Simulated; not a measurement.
**Atomic calculation, with input and output: Fr⁴⁺**

- system: the francium ion Fr⁴⁺ in the configuration [Xe] 4f14 5d10 6s2 6p2 7s1.
- method: scalar-relativistic Kohn-Sham, r2SCAN, spin-unpolarised, spherical densities, finite nucleus (the in-house radial solver)

Summary:

```tsv
quantity	value
outcome	converged
total energy	−24246.8004 hartree
kinetic energy	27893.8216 hartree
electron–nucleus energy	−60748.1190 hartree
Hartree energy	9034.2730 hartree
exchange–correlation energy	−426.776080 hartree
radius at density 0.001 e/bohr³	4.38 bohr
SCF iterations	12
hardware	1 CPU thread, shared host
```

The input:
```
Z 87
configuration [Hg] 6p2 7s1
relativity scalar-relativistic
functional r2scan,r2scan
spin unpolarised
nucleus finite rms 5.6951 fm
c 137.035999084
```

Energies in input and log are in hartree, lengths in bohr (the nuclear radius in fm).

Launched within a batch (the task file carries these settings):
```bash
python <driver script> task.json out
```

Output:
```
1s      1   2.0000       -3729.11778953
2s      1   2.0000        -684.83461316
2p      1   6.0000        -579.27313352
3s      1   2.0000        -170.69079041
3p      1   6.0000        -140.82169032
3d      1  10.0000        -112.55049469
4s      1   2.0000         -42.85969695
4p      1   6.0000         -33.04394123
4d      1  10.0000         -22.33920492
4f      1  14.0000         -10.74010565
5s      1   2.0000          -9.94160941
5p      1   6.0000          -7.04373623
5d      1  10.0000          -3.80184276
6s      1   2.0000          -2.56654590
6p      1   2.0000          -1.84467376
7s      1   1.0000          -1.03713631
Etot -24246.80044695956
Ekin 27893.82156570973
Encl -60748.11897484427
Eh 9034.273041869039
Exc -426.77607969406205
err 1.977924923471587e-06
it 12
```

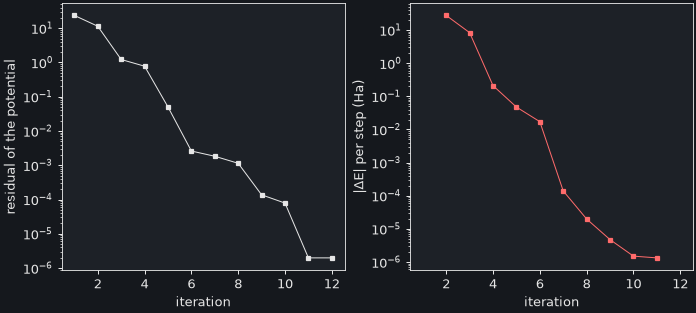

Convergence: residual of the potential and change of the energy from step to step (the smallest changes aren't drawn) against the iteration. The residual falls almost steadily, with no more than small rises or pauses. It goes from 24 to 2.0×10⁻⁶ in 12 steps.

Slater integrals of the outer shells (hartree):

```
 integral   value
F0(7s,7s)  0.2630
F0(7s,6p)  0.3101
G1(7s,6p)  0.0366
F0(7s,6s)  0.3194
G0(7s,6s)  0.0185
F0(7s,5d)  0.3382
G2(7s,5d)  0.0181
F0(6p,6p)  0.4537
```

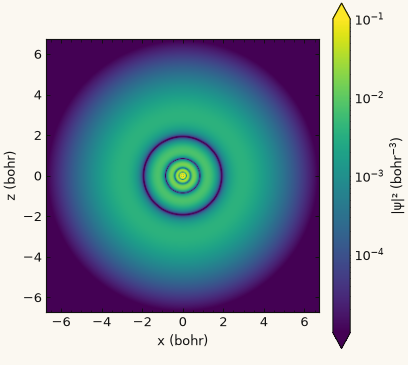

The 7s orbital. In the xz plane through the nucleus, the colour gives |ψ|² on a logarithmic scale. The radial function comes from the spherical calculation and is multiplied by a real spherical harmonic; the overall sign is chosen so that the largest lobe of P(r) is positive; at the scalar-relativistic level it is the large component. It has no angular node and 6 radial nodes, at r = 0.0170, 0.0689, 0.177, 0.391, 0.849 and 1.93 bohr; only the outer 3 can be made out at this scale. The outermost maximum of P² lies at 3.30 bohr, ⟨r⟩ = 3.41 bohr, 90 % of the charge lies within 4.72 bohr, and the eigenvalue is −28.2 eV, with 1 electron in the shell.

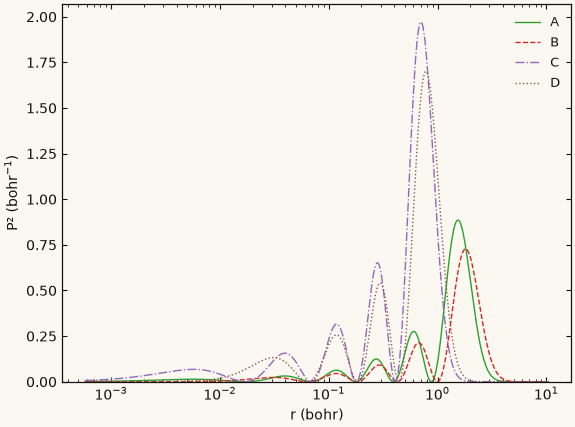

The radial probability densities P² of 5p, 6p, 6s and 5s. A is 6s; B is 6p; C is 5s; D is 5p. 5s: outer maximum at 0.705 bohr, ⟨r⟩ = 0.752 bohr, 4 nodes, eigenvalue −270.5 eV; 5p: outer maximum at 0.782 bohr, ⟨r⟩ = 0.847 bohr, 3 nodes, eigenvalue −191.7 eV; 6s: outer maximum at 1.54 bohr, ⟨r⟩ = 1.66 bohr, 5 nodes, eigenvalue −69.8 eV; 6p: outer maximum at 1.81 bohr, ⟨r⟩ = 1.98 bohr, 4 nodes, eigenvalue −50.2 eV.

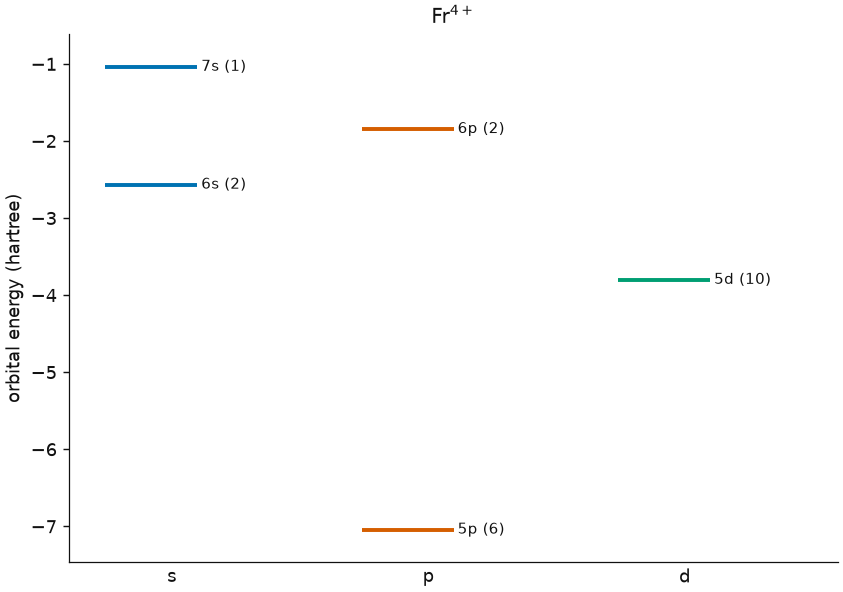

The outer levels are drawn by angular momentum (occupations in brackets). The highest occupied level is 7s at −1.04 hartree. The highest 4 occupied levels, from the top down, are 7s (−1.04 hartree), 6p (−1.84 hartree), 6s (−2.57 hartree), 5d (−3.80 hartree).

Timing: the run behind this needed 0.14 s on one thread (processor not recorded).
